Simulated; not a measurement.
Run report: C$_{3}$H$_{7}$FOSi, molecular dynamics (part 1 of 5)

- system: C$_{3}$H$_{7}$FOSi
- method: RKS PBE/6-31G*

It belongs to a series of runs on one base structure; here: dynamics from the highest image of the converged band. Figures and captions count atoms from 1; the log counts them from 0 in places.

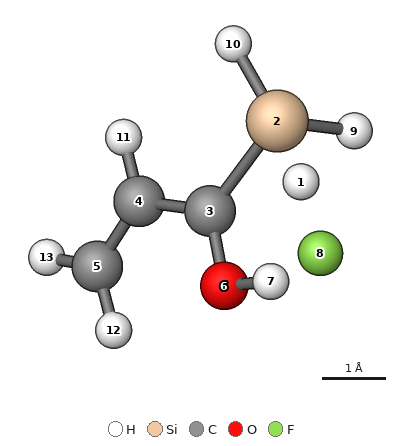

*The input geometry (ball-and-stick view, seen at a tilt; atoms are numbered from 1 in the order of the input).*

Bond lengths as drawn: C–C 1.35 to 1.46 Å, C–H 1.09 Å, C–O 1.30 Å, C–Si 1.92 Å, H–O 1.08 Å and H–Si 1.51 Å.

## Key numbers

- outcome: finished
- mean temperature over the second half: 119 K
- trajectory: 200 steps, 100 fs
- ensemble: nve
- temperature in the input: 100.0 K
- time step: 0.5 fs
- potential energy (last step): −15850.2233 eV
- mean-field energy (last step): −15850.2233 eV
- largest force (length of the vector) (last step): 0.997 eV/Å
- hardware: 2 threads of Intel Xeon (Granite Rapids), 16 GiB of memory available, shared host
- wall time: 4 min (CPU time 7.7 min)
- peak memory: 0.16 GiB

## Remarks

So short a trajectory is not equilibrated.

## Input
```yaml
crystal:
  periodic: [false, false, false]
  atoms:
    - { symbol: H, position_ang: [-0.130345, -2.055183, 1.555758] }
    - { symbol: Si, position_ang: [0.290051, -1.873979, -0.135019] }
    - { symbol: C, position_ang: [-0.041604, 0.007548, 0.041524] }
    - { symbol: C, position_ang: [0.577735, 1.037897, -0.787869] }
    - { symbol: C, position_ang: [0.239734, 2.347289, -0.716637] }
    - { symbol: O, position_ang: [-0.806446, 0.424321, 1.010495] }
    - { symbol: H, position_ang: [-1.042758, -0.427048, 1.638381] }
    - { symbol: F, position_ang: [-1.002886, -1.635814, 2.280107] }
    - { symbol: H, position_ang: [-0.968593, -2.331064, -0.829364] }
    - { symbol: H, position_ang: [1.406155, -1.965025, -1.146674] }
    - { symbol: H, position_ang: [1.30117, 0.68459, -1.529895] }
    - { symbol: H, position_ang: [-0.499074, 2.697593, 0.010962] }
    - { symbol: H, position_ang: [0.676962, 3.088876, -1.391867] }
basis:
  gaussian: { orbitals: "6-31G*" }
hamiltonian:
  xc: pbe
md:
  timestep: 0.5
  n_steps: 200
  ensemble: nve
  temperature: 100.0
  initial_velocities: maxwell_boltzmann
  seed: 6851
```

Run as:
```bash
dft run input.yaml --threads 2 --pin off --max-ram 3072MiB --backend cpu --events-out ev --progress --plain --runs-dir out
```

## The program's output
```
Engine: dft, x86_64-unknown-linux-gnu
Functional definition: PBE
  parameter kappa = 0.804
  parameter beta = 0.06672455060314922
  exchange = pbe_x(kappa = kappa, mu = beta*pi^2/3)
  correlation = pbe_c(beta = beta)
1274 factors; their error is unknown
mean field evaluation 1: about -15843.7542 eV, gradient 5.5e1 eV
mean field evaluation 2: about -15832.4261 eV, gradient 9.1e1 eV
mean field evaluation 4: about -15850.1649 eV, gradient 8.5e0 eV
mean field evaluation 8: about -15850.3118 eV, gradient 2.3e-1 eV
mean field evaluation 16: about -15850.2146 eV, gradient 5.0e-4 eV
mean field -15850.21457249 eV, -582.4846418778 hartree, gradient 2.4e-5 eV, S^2 0.000000; 0 other end points of the search recorded, 0 dependent functions left out
the calculation of the forces begins
reference -15850.21460576 eV, -582.4846431003 hartree; 28, 28 occupied and 80, 80 virtual orbitals, 1274 factors
md step     0: t =     0.00 fs  T =   100.0 K  F+E_penalty+E_count = -15850.21457249 eV  E_kin = 0.142186 eV  conserved = -15850.07238649 eV  (34 SCF iters)
these checks for a lower state are left out or cut short: starts, cluster_reference, orbital_swaps, neighbouring_geometries, increment
1274 factors; their error is unknown
mean field -15850.21269862 eV, -582.4845730144 hartree, gradient 2.1e-5 eV, S^2 0.000000; 0 other end points of the search recorded, 0 dependent functions left out
the calculation of the forces begins
reference -15850.21273190 eV, -582.4845742371 hartree; 28, 28 occupied and 80, 80 virtual orbitals, 1274 factors
md step     1: t =     0.50 fs  T =    98.7 K  F+E_penalty+E_count = -15850.21269862 eV  E_kin = 0.140309 eV  conserved = -15850.07238941 eV  (36 SCF iters)
[... from here on the SCF iterations and repeated set-up lines of each step are left out, up to the last step ...]
md step     2: t =     1.00 fs  T =    94.8 K  F+E_penalty+E_count = -15850.20715779 eV  E_kin = 0.134803 eV  conserved = -15850.07235528 eV  (36 SCF iters)
md step     3: t =     1.50 fs  T =    88.8 K  F+E_penalty+E_count = -15850.19856949 eV  E_kin = 0.126283 eV  conserved = -15850.07228651 eV  (36 SCF iters)
md step     4: t =     2.00 fs  T =    81.5 K  F+E_penalty+E_count = -15850.18809005 eV  E_kin = 0.115897 eV  conserved = -15850.07219293 eV  (36 SCF iters)
md step     5: t =     2.50 fs  T =    74.0 K  F+E_penalty+E_count = -15850.17724392 eV  E_kin = 0.105151 eV  conserved = -15850.07209312 eV  (36 SCF iters)
md step     6: t =     3.00 fs  T =    67.2 K  F+E_penalty+E_count = -15850.16762843 eV  E_kin = 0.095618 eV  conserved = -15850.07201069 eV  (36 SCF iters)
md step     7: t =     3.50 fs  T =    62.3 K  F+E_penalty+E_count = -15850.16054903 eV  E_kin = 0.088582 eV  conserved = -15850.07196698 eV  (36 SCF iters)
md step     8: t =     4.00 fs  T =    59.6 K  F+E_penalty+E_count = -15850.15669177 eV  E_kin = 0.084718 eV  conserved = -15850.07197390 eV  (36 SCF iters)
md step     9: t =     4.50 fs  T =    59.0 K  F+E_penalty+E_count = -15850.15595048 eV  E_kin = 0.083923 eV  conserved = -15850.07202780 eV  (36 SCF iters)
md step    10: t =     5.00 fs  T =    60.0 K  F+E_penalty+E_count = -15850.15748658 eV  E_kin = 0.085376 eV  conserved = -15850.07211077 eV  (36 SCF iters)
md step    11: t =     5.50 fs  T =    61.8 K  F+E_penalty+E_count = -15850.16000300 eV  E_kin = 0.087805 eV  conserved = -15850.07219818 eV  (36 SCF iters)
md step    12: t =     6.00 fs  T =    63.2 K  F+E_penalty+E_count = -15850.16212512 eV  E_kin = 0.089858 eV  conserved = -15850.07226754 eV  (36 SCF iters)
md step    13: t =     6.50 fs  T =    63.6 K  F+E_penalty+E_count = -15850.16275221 eV  E_kin = 0.090447 eV  conserved = -15850.07230493 eV  (36 SCF iters)
md step    14: t =     7.00 fs  T =    62.6 K  F+E_penalty+E_count = -15850.16127782 eV  E_kin = 0.088970 eV  conserved = -15850.07230764 eV  (36 SCF iters)
md step    15: t =     7.50 fs  T =    60.0 K  F+E_penalty+E_count = -15850.15764431 eV  E_kin = 0.085364 eV  conserved = -15850.07228045 eV  (36 SCF iters)
md step    16: t =     8.00 fs  T =    56.3 K  F+E_penalty+E_count = -15850.15226897 eV  E_kin = 0.080035 eV  conserved = -15850.07223362 eV  (36 SCF iters)
md step    17: t =     8.50 fs  T =    51.8 K  F+E_penalty+E_count = -15850.14589503 eV  E_kin = 0.073718 eV  conserved = -15850.07217691 eV  (36 SCF iters)
md step    18: t =     9.00 fs  T =    47.3 K  F+E_penalty+E_count = -15850.13943234 eV  E_kin = 0.067313 eV  conserved = -15850.07211900 eV  (33 SCF iters)
md step    19: t =     9.50 fs  T =    43.4 K  F+E_penalty+E_count = -15850.13381465 eV  E_kin = 0.061748 eV  conserved = -15850.07206709 eV  (36 SCF iters)
md step    20: t =    10.00 fs  T =    40.7 K  F+E_penalty+E_count = -15850.12988001 eV  E_kin = 0.057852 eV  conserved = -15850.07202767 eV  (36 SCF iters)
md step    21: t =    10.50 fs  T =    39.6 K  F+E_penalty+E_count = -15850.12826353 eV  E_kin = 0.056256 eV  conserved = -15850.07200706 eV  (36 SCF iters)
md step    22: t =    11.00 fs  T =    40.3 K  F+E_penalty+E_count = -15850.12929393 eV  E_kin = 0.057282 eV  conserved = -15850.07201190 eV  (36 SCF iters)
md step    23: t =    11.50 fs  T =    42.8 K  F+E_penalty+E_count = -15850.13289632 eV  E_kin = 0.060850 eV  conserved = -15850.07204670 eV  (36 SCF iters)
md step    24: t =    12.00 fs  T =    46.7 K  F+E_penalty+E_count = -15850.13852939 eV  E_kin = 0.066418 eV  conserved = -15850.07211151 eV  (36 SCF iters)
md step    25: t =    12.50 fs  T =    51.3 K  F+E_penalty+E_count = -15850.14519671 eV  E_kin = 0.072998 eV  conserved = -15850.07219896 eV  (36 SCF iters)
md step    26: t =    13.00 fs  T =    55.8 K  F+E_penalty+E_count = -15850.15157732 eV  E_kin = 0.079285 eV  conserved = -15850.07229199 eV  (36 SCF iters)
md step    27: t =    13.50 fs  T =    59.0 K  F+E_penalty+E_count = -15850.15630250 eV  E_kin = 0.083938 eV  conserved = -15850.07236447 eV  (36 SCF iters)
md step    28: t =    14.00 fs  T =    60.5 K  F+E_penalty+E_count = -15850.15835733 eV  E_kin = 0.085969 eV  conserved = -15850.07238819 eV  (36 SCF iters)
md step    29: t =    14.50 fs  T =    59.9 K  F+E_penalty+E_count = -15850.15750086 eV  E_kin = 0.085156 eV  conserved = -15850.07234517 eV  (36 SCF iters)
md step    30: t =    15.00 fs  T =    57.9 K  F+E_penalty+E_count = -15850.15451635 eV  E_kin = 0.082274 eV  conserved = -15850.07224209 eV  (36 SCF iters)
md step    31: t =    15.50 fs  T =    55.5 K  F+E_penalty+E_count = -15850.15108233 eV  E_kin = 0.078966 eV  conserved = -15850.07211593 eV  (37 SCF iters)
md step    32: t =    16.00 fs  T =    54.3 K  F+E_penalty+E_count = -15850.14919067 eV  E_kin = 0.077169 eV  conserved = -15850.07202185 eV  (37 SCF iters)
md step    33: t =    16.50 fs  T =    55.1 K  F+E_penalty+E_count = -15850.15031022 eV  E_kin = 0.078306 eV  conserved = -15850.07200385 eV  (36 SCF iters)
md step    34: t =    17.00 fs  T =    58.1 K  F+E_penalty+E_count = -15850.15472999 eV  E_kin = 0.082663 eV  conserved = -15850.07206726 eV  (36 SCF iters)
md step    35: t =    17.50 fs  T =    62.8 K  F+E_penalty+E_count = -15850.16147153 eV  E_kin = 0.089294 eV  conserved = -15850.07217794 eV  (36 SCF iters)
md step    36: t =    18.00 fs  T =    67.9 K  F+E_penalty+E_count = -15850.16879736 eV  E_kin = 0.096512 eV  conserved = -15850.07228526 eV  (36 SCF iters)
md step    37: t =    18.50 fs  T =    72.2 K  F+E_penalty+E_count = -15850.17497721 eV  E_kin = 0.102627 eV  conserved = -15850.07235056 eV  (33 SCF iters)
md step    38: t =    19.00 fs  T =    74.9 K  F+E_penalty+E_count = -15850.17888774 eV  E_kin = 0.106526 eV  conserved = -15850.07236196 eV  (36 SCF iters)
md step    39: t =    19.50 fs  T =    75.9 K  F+E_penalty+E_count = -15850.18022657 eV  E_kin = 0.107897 eV  conserved = -15850.07232953 eV  (36 SCF iters)
md step    40: t =    20.00 fs  T =    75.3 K  F+E_penalty+E_count = -15850.17939002 eV  E_kin = 0.107118 eV  conserved = -15850.07227230 eV  (36 SCF iters)
md step    41: t =    20.50 fs  T =    73.8 K  F+E_penalty+E_count = -15850.17719474 eV  E_kin = 0.104986 eV  conserved = -15850.07220849 eV  (36 SCF iters)
md step    42: t =    21.00 fs  T =    72.1 K  F+E_penalty+E_count = -15850.17459877 eV  E_kin = 0.102448 eV  conserved = -15850.07215039 eV  (36 SCF iters)
md step    43: t =    21.50 fs  T =    70.6 K  F+E_penalty+E_count = -15850.17249916 eV  E_kin = 0.100394 eV  conserved = -15850.07210504 eV  (36 SCF iters)
md step    44: t =    22.00 fs  T =    70.0 K  F+E_penalty+E_count = -15850.17160792 eV  E_kin = 0.099532 eV  conserved = -15850.07207627 eV  (37 SCF iters)
md step    45: t =    22.50 fs  T =    70.6 K  F+E_penalty+E_count = -15850.17237892 eV  E_kin = 0.100312 eV  conserved = -15850.07206663 eV  (36 SCF iters)
md step    46: t =    23.00 fs  T =    72.4 K  F+E_penalty+E_count = -15850.17495914 eV  E_kin = 0.102881 eV  conserved = -15850.07207837 eV  (36 SCF iters)
md step    47: t =    23.50 fs  T =    75.3 K  F+E_penalty+E_count = -15850.17915265 eV  E_kin = 0.107040 eV  conserved = -15850.07211293 eV  (36 SCF iters)
md step    48: t =    24.00 fs  T =    78.9 K  F+E_penalty+E_count = -15850.18440508 eV  E_kin = 0.112236 eV  conserved = -15850.07216934 eV  (36 SCF iters)
md step    49: t =    24.50 fs  T =    82.7 K  F+E_penalty+E_count = -15850.18983256 eV  E_kin = 0.117591 eV  conserved = -15850.07224189 eV  (36 SCF iters)
md step    50: t =    25.00 fs  T =    85.8 K  F+E_penalty+E_count = -15850.19432948 eV  E_kin = 0.122012 eV  conserved = -15850.07231764 eV  (36 SCF iters)
md step    51: t =    25.50 fs  T =    87.5 K  F+E_penalty+E_count = -15850.19678912 eV  E_kin = 0.124414 eV  conserved = -15850.07237492 eV  (36 SCF iters)
md step    52: t =    26.00 fs  T =    87.3 K  F+E_penalty+E_count = -15850.19644806 eV  E_kin = 0.124061 eV  conserved = -15850.07238659 eV  (36 SCF iters)
md step    53: t =    26.50 fs  T =    85.1 K  F+E_penalty+E_count = -15850.19329784 eV  E_kin = 0.120968 eV  conserved = -15850.07232987 eV  (36 SCF iters)
md step    54: t =    27.00 fs  T =    81.7 K  F+E_penalty+E_count = -15850.18840427 eV  E_kin = 0.116201 eV  conserved = -15850.07220278 eV  (36 SCF iters)
md step    55: t =    27.50 fs  T =    78.7 K  F+E_penalty+E_count = -15850.18388691 eV  E_kin = 0.111847 eV  conserved = -15850.07203982 eV  (36 SCF iters)
md step    56: t =    28.00 fs  T =    77.7 K  F+E_penalty+E_count = -15850.18235281 eV  E_kin = 0.110444 eV  conserved = -15850.07190851 eV  (34 SCF iters)
md step    57: t =    28.50 fs  T =    80.2 K  F+E_penalty+E_count = -15850.18585579 eV  E_kin = 0.113977 eV  conserved = -15850.07187923 eV  (36 SCF iters)
md step    58: t =    29.00 fs  T =    86.4 K  F+E_penalty+E_count = -15850.19484544 eV  E_kin = 0.122865 eV  conserved = -15850.07198093 eV  (36 SCF iters)
md step    59: t =    29.50 fs  T =    95.3 K  F+E_penalty+E_count = -15850.20774958 eV  E_kin = 0.135572 eV  conserved = -15850.07217796 eV  (36 SCF iters)
md step    60: t =    30.00 fs  T =   104.9 K  F+E_penalty+E_count = -15850.22152125 eV  E_kin = 0.149132 eV  conserved = -15850.07238906 eV  (36 SCF iters)
md step    61: t =    30.50 fs  T =   112.8 K  F+E_penalty+E_count = -15850.23287065 eV  E_kin = 0.160338 eV  conserved = -15850.07253283 eV  (36 SCF iters)
md step    62: t =    31.00 fs  T =   117.4 K  F+E_penalty+E_count = -15850.23951079 eV  E_kin = 0.166945 eV  conserved = -15850.07256616 eV  (36 SCF iters)
md step    63: t =    31.50 fs  T =   118.4 K  F+E_penalty+E_count = -15850.24084620 eV  E_kin = 0.168353 eV  conserved = -15850.07249323 eV  (36 SCF iters)
md step    64: t =    32.00 fs  T =   116.5 K  F+E_penalty+E_count = -15850.23794145 eV  E_kin = 0.165589 eV  conserved = -15850.07235235 eV  (36 SCF iters)
md step    65: t =    32.50 fs  T =   113.1 K  F+E_penalty+E_count = -15850.23295213 eV  E_kin = 0.160758 eV  conserved = -15850.07219423 eV  (36 SCF iters)
md step    66: t =    33.00 fs  T =   109.9 K  F+E_penalty+E_count = -15850.22833870 eV  E_kin = 0.156274 eV  conserved = -15850.07206427 eV  (36 SCF iters)
md step    67: t =    33.50 fs  T =   108.4 K  F+E_penalty+E_count = -15850.22614626 eV  E_kin = 0.154154 eV  conserved = -15850.07199195 eV  (36 SCF iters)
md step    68: t =    34.00 fs  T =   109.4 K  F+E_penalty+E_count = -15850.22752477 eV  E_kin = 0.155537 eV  conserved = -15850.07198800 eV  (36 SCF iters)
md step    69: t =    34.50 fs  T =   112.9 K  F+E_penalty+E_count = -15850.23254311 eV  E_kin = 0.160496 eV  conserved = -15850.07204755 eV  (36 SCF iters)
md step    70: t =    35.00 fs  T =   118.2 K  F+E_penalty+E_count = -15850.24025928 eV  E_kin = 0.168104 eV  conserved = -15850.07215502 eV  (36 SCF iters)
md step    71: t =    35.50 fs  T =   124.3 K  F+E_penalty+E_count = -15850.24897399 eV  E_kin = 0.176687 eV  conserved = -15850.07228726 eV  (36 SCF iters)
md step    72: t =    36.00 fs  T =   129.5 K  F+E_penalty+E_count = -15850.25661510 eV  E_kin = 0.184200 eV  conserved = -15850.07241477 eV  (36 SCF iters)
md step    73: t =    36.50 fs  T =   132.7 K  F+E_penalty+E_count = -15850.26123081 eV  E_kin = 0.188730 eV  conserved = -15850.07250099 eV  (36 SCF iters)
md step    74: t =    37.00 fs  T =   133.0 K  F+E_penalty+E_count = -15850.26157116 eV  E_kin = 0.189062 eV  conserved = -15850.07250902 eV  (36 SCF iters)
md step    75: t =    37.50 fs  T =   130.3 K  F+E_penalty+E_count = -15850.25764677 eV  E_kin = 0.185229 eV  conserved = -15850.07241779 eV  (33 SCF iters)
md step    76: t =    38.00 fs  T =   125.7 K  F+E_penalty+E_count = -15850.25101661 eV  E_kin = 0.178774 eV  conserved = -15850.07224250 eV  (36 SCF iters)
md step    77: t =    38.50 fs  T =   121.3 K  F+E_penalty+E_count = -15850.24449433 eV  E_kin = 0.172447 eV  conserved = -15850.07204725 eV  (36 SCF iters)
md step    78: t =    39.00 fs  T =   119.0 K  F+E_penalty+E_count = -15850.24113424 eV  E_kin = 0.169210 eV  conserved = -15850.07192428 eV  (36 SCF iters)
md step    79: t =    39.50 fs  T =   120.2 K  F+E_penalty+E_count = -15850.24282900 eV  E_kin = 0.170886 eV  conserved = -15850.07194262 eV  (36 SCF iters)
md step    80: t =    40.00 fs  T =   124.6 K  F+E_penalty+E_count = -15850.24928288 eV  E_kin = 0.177182 eV  conserved = -15850.07210108 eV  (36 SCF iters)
md step    81: t =    40.50 fs  T =   130.6 K  F+E_penalty+E_count = -15850.25804382 eV  E_kin = 0.185718 eV  conserved = -15850.07232593 eV  (36 SCF iters)
md step    82: t =    41.00 fs  T =   135.8 K  F+E_penalty+E_count = -15850.26562049 eV  E_kin = 0.193104 eV  conserved = -15850.07251633 eV  (36 SCF iters)
md step    83: t =    41.50 fs  T =   138.2 K  F+E_penalty+E_count = -15850.26902705 eV  E_kin = 0.196430 eV  conserved = -15850.07259684 eV  (36 SCF iters)
md step    84: t =    42.00 fs  T =   136.7 K  F+E_penalty+E_count = -15850.26697035 eV  E_kin = 0.194428 eV  conserved = -15850.07254241 eV  (36 SCF iters)
md step    85: t =    42.50 fs  T =   132.1 K  F+E_penalty+E_count = -15850.26026913 eV  E_kin = 0.187893 eV  conserved = -15850.07237570 eV  (36 SCF iters)
md step    86: t =    43.00 fs  T =   126.1 K  F+E_penalty+E_count = -15850.25151682 eV  E_kin = 0.179365 eV  conserved = -15850.07215228 eV  (36 SCF iters)
md step    87: t =    43.50 fs  T =   121.2 K  F+E_penalty+E_count = -15850.24420437 eV  E_kin = 0.172259 eV  conserved = -15850.07194526 eV  (36 SCF iters)
md step    88: t =    44.00 fs  T =   119.4 K  F+E_penalty+E_count = -15850.24156797 eV  E_kin = 0.169743 eV  conserved = -15850.07182472 eV  (36 SCF iters)
md step    89: t =    44.50 fs  T =   122.1 K  F+E_penalty+E_count = -15850.24548622 eV  E_kin = 0.173651 eV  conserved = -15850.07183550 eV  (36 SCF iters)
md step    90: t =    45.00 fs  T =   129.3 K  F+E_penalty+E_count = -15850.25578655 eV  E_kin = 0.183808 eV  conserved = -15850.07197855 eV  (36 SCF iters)
md step    91: t =    45.50 fs  T =   139.3 K  F+E_penalty+E_count = -15850.27023295 eV  E_kin = 0.198022 eV  conserved = -15850.07221066 eV  (36 SCF iters)
md step    92: t =    46.00 fs  T =   149.6 K  F+E_penalty+E_count = -15850.28520545 eV  E_kin = 0.212745 eV  conserved = -15850.07246031 eV  (36 SCF iters)
md step    93: t =    46.50 fs  T =   157.7 K  F+E_penalty+E_count = -15850.29682440 eV  E_kin = 0.224173 eV  conserved = -15850.07265122 eV  (36 SCF iters)
md step    94: t =    47.00 fs  T =   161.4 K  F+E_penalty+E_count = -15850.30216243 eV  E_kin = 0.229442 eV  conserved = -15850.07272047 eV  (34 SCF iters)
md step    95: t =    47.50 fs  T =   160.1 K  F+E_penalty+E_count = -15850.30023261 eV  E_kin = 0.227597 eV  conserved = -15850.07263574 eV  (36 SCF iters)
md step    96: t =    48.00 fs  T =   154.8 K  F+E_penalty+E_count = -15850.29247194 eV  E_kin = 0.220059 eV  conserved = -15850.07241293 eV  (36 SCF iters)
md step    97: t =    48.50 fs  T =   147.9 K  F+E_penalty+E_count = -15850.28244786 eV  E_kin = 0.210321 eV  conserved = -15850.07212670 eV  (36 SCF iters)
md step    98: t =    49.00 fs  T =   142.6 K  F+E_penalty+E_count = -15850.27465671 eV  E_kin = 0.202763 eV  conserved = -15850.07189396 eV  (36 SCF iters)
md step    99: t =    49.50 fs  T =   141.3 K  F+E_penalty+E_count = -15850.27271763 eV  E_kin = 0.200899 eV  conserved = -15850.07181871 eV  (36 SCF iters)
md step   100: t =    50.00 fs  T =   144.8 K  F+E_penalty+E_count = -15850.27779767 eV  E_kin = 0.205867 eV  conserved = -15850.07193050 eV  (35 SCF iters)
md step   101: t =    50.50 fs  T =   151.9 K  F+E_penalty+E_count = -15850.28816265 eV  E_kin = 0.215994 eV  conserved = -15850.07216907 eV  (36 SCF iters)
md step   102: t =    51.00 fs  T =   160.1 K  F+E_penalty+E_count = -15850.30008460 eV  E_kin = 0.227658 eV  conserved = -15850.07242649 eV  (36 SCF iters)
md step   103: t =    51.50 fs  T =   166.6 K  F+E_penalty+E_count = -15850.30949208 eV  E_kin = 0.236884 eV  conserved = -15850.07260834 eV  (36 SCF iters)
md step   104: t =    52.00 fs  T =   169.4 K  F+E_penalty+E_count = -15850.31346376 eV  E_kin = 0.240798 eV  conserved = -15850.07266544 eV  (36 SCF iters)
md step   105: t =    52.50 fs  T =   167.7 K  F+E_penalty+E_count = -15850.31104557 eV  E_kin = 0.238453 eV  conserved = -15850.07259295 eV  (36 SCF iters)
md step   106: t =    53.00 fs  T =   162.4 K  F+E_penalty+E_count = -15850.30336080 eV  E_kin = 0.230943 eV  conserved = -15850.07241768 eV  (35 SCF iters)
md step   107: t =    53.50 fs  T =   155.4 K  F+E_penalty+E_count = -15850.29317941 eV  E_kin = 0.220987 eV  conserved = -15850.07219198 eV  (36 SCF iters)
md step   108: t =    54.00 fs  T =   149.1 K  F+E_penalty+E_count = -15850.28405752 eV  E_kin = 0.212067 eV  conserved = -15850.07199037 eV  (36 SCF iters)
```
